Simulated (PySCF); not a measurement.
## Run report: S3, frequency calculation

The run: frequency calculation of S3, multiplicity 3. Method and program: UKS-based B3LYP, S def2-TZVP; non-relativistic Hamiltonian; density fitting (PySCF 2.14.0).

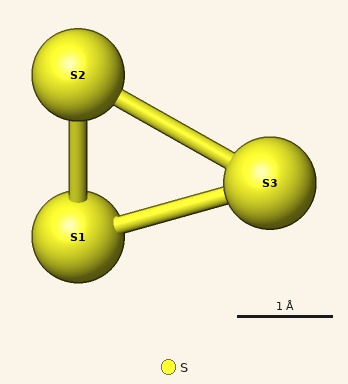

Figure 1. The structure as given in the input (ball-and-stick view, seen at a tilt; atoms are numbered from 1 in the order of the input). Bond lengths as drawn: S–S 2.01 to 2.32 Å.

The input:
```python
from pyscf import gto, scf, dft
mol = gto.M(atom='''
S      0.521786    -1.105686     0.000000
S     -1.218445    -0.100967    -0.000000
S      0.696659     1.206653    -0.000000''',
    basis={'S': 'def2-TZVP'},
    charge=0, spin=2)
mf = dft.UKS(mol, xc='B3LYP')
mf.grids.atom_grid = (75, 302)
aux = {'S': 'def2-universal-JKFIT'}
mf = mf.density_fit(auxbasis=aux)
mf.conv_tol = 1e-09
mf.diis_space = 10
mf.max_cycle = 60
mf.verbose = 4
mf.kernel()
```

The script is an equivalent of the set-up of the self-consistent field. The run itself was carried out by a driver, which started from the orbitals of the step before it where there was one and computed the further properties.

Run on 4 threads of Arm Neoverse N1, 112 GiB of memory available, shared host.

Run as:
```bash
OMP_NUM_THREADS=4 python axn.py task.json out
```

Output:
```
init E= -1194.57568361232
  alpha nocc = 25  HOMO = -0.191070790747144  LUMO = -0.0975796013023045
  beta  nocc = 23  HOMO = -0.23711575665185  LUMO = -0.170899072133832
  HOMO = -0.191070790747  LUMO = -0.170899072134  gap/eV = 0.54890
cycle= 1 E= -1194.57568360902  delta_E= 3.3e-09  |g|= 7.66e-05  |ddm|= 0.000106
  alpha nocc = 25  HOMO = -0.191068874981564  LUMO = -0.0975775204826647
  beta  nocc = 23  HOMO = -0.237109909984884  LUMO = -0.17090378850693
  HOMO = -0.191068874982  LUMO = -0.170903788507  gap/eV = 0.54872
cycle= 2 E= -1194.57568357838  delta_E= 3.06e-08  |g|= 0.000233  |ddm|= 0.000326
  alpha nocc = 25  HOMO = -0.191069863792922  LUMO = -0.097578619658983
  beta  nocc = 23  HOMO = -0.237112925622867  LUMO = -0.170901384098336
  HOMO = -0.191069863793  LUMO = -0.170901384098  gap/eV = 0.54881
cycle= 3 E= -1194.5756836127  delta_E= -3.43e-08  |g|= 8.47e-06  |ddm|= 0.000245
  alpha nocc = 25  HOMO = -0.191070166923716  LUMO = -0.0975789539983061
  beta  nocc = 23  HOMO = -0.237113857286474  LUMO = -0.170900631726102
  HOMO = -0.191070166924  LUMO = -0.170900631726  gap/eV = 0.54884
cycle= 4 E= -1194.57568361275  delta_E= -4.68e-11  |g|= 5.31e-07  |ddm|= 8.7e-06
  alpha nocc = 25  HOMO = -0.19107015390945  LUMO = -0.0975789476153028
  beta  nocc = 23  HOMO = -0.237113822992317  LUMO = -0.170900651477751
  HOMO = -0.191070153909  LUMO = -0.170900651478  gap/eV = 0.54884
Extra cycle  E= -1194.57568361276  delta_E= -8.19e-12  |g|= 5.48e-07  |ddm|= 3.99e-06
converged SCF energy = -1194.57568361276  <S^2> = 2.0155067  2S+1 = 3.0103201
```

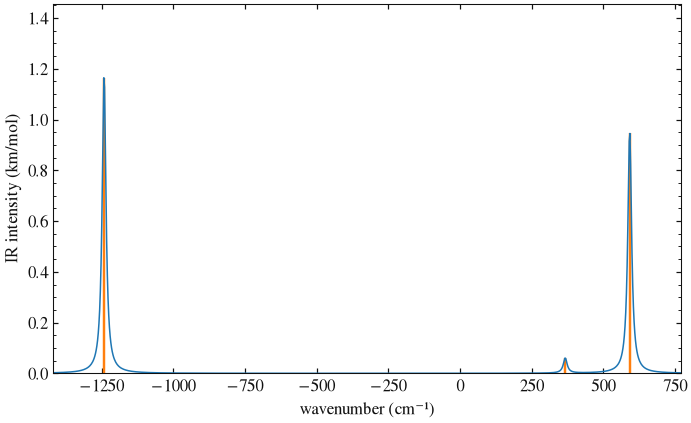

Figure 2. Harmonic infrared spectrum, unscaled: sticks (degenerate modes added up, dark ones marked on the axis) with a Lorentzian envelope of 16 cm⁻¹ full width, scaled to the tallest stick; imaginary modes are drawn at negative wavenumbers. 3 modes from 1241i to 592 cm⁻¹, 1 imaginary beyond 8i (1241i cm⁻¹): a first-order saddle point, if the geometry is stationary. The strongest line is at 1241i cm⁻¹ (1.2 km/mol). All modes, in cm⁻¹ (km/mol): 1241i (1.2), 368 (0.1), 592 (0.9).

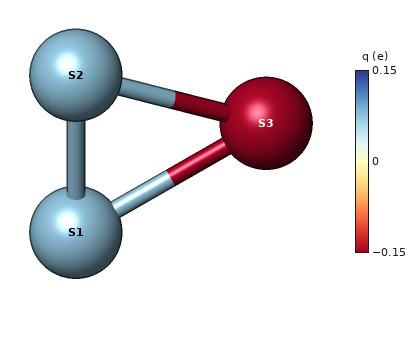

Figure 3. Mulliken charges, as the colour of each atom (ball-and-stick view, seen at an oblique angle; atoms are numbered from 1 in the order of the input). By element: S −0.15 to +0.07 e.

Summary:

| quantity | value |
| --- | --- |
| outcome | converged |
| total energy | −1194.575684 hartree |
| ⟨S²⟩ | 2.016 |
| zero-point energy | 0.002187 hartree |
| dipole moment | 1.28 D |
| wavenumbers, lowest and highest | 1241i and 592 cm⁻¹ |
| wall time | 39 s (CPU time 2.1 min) |
| peak memory | 0.97 GiB |
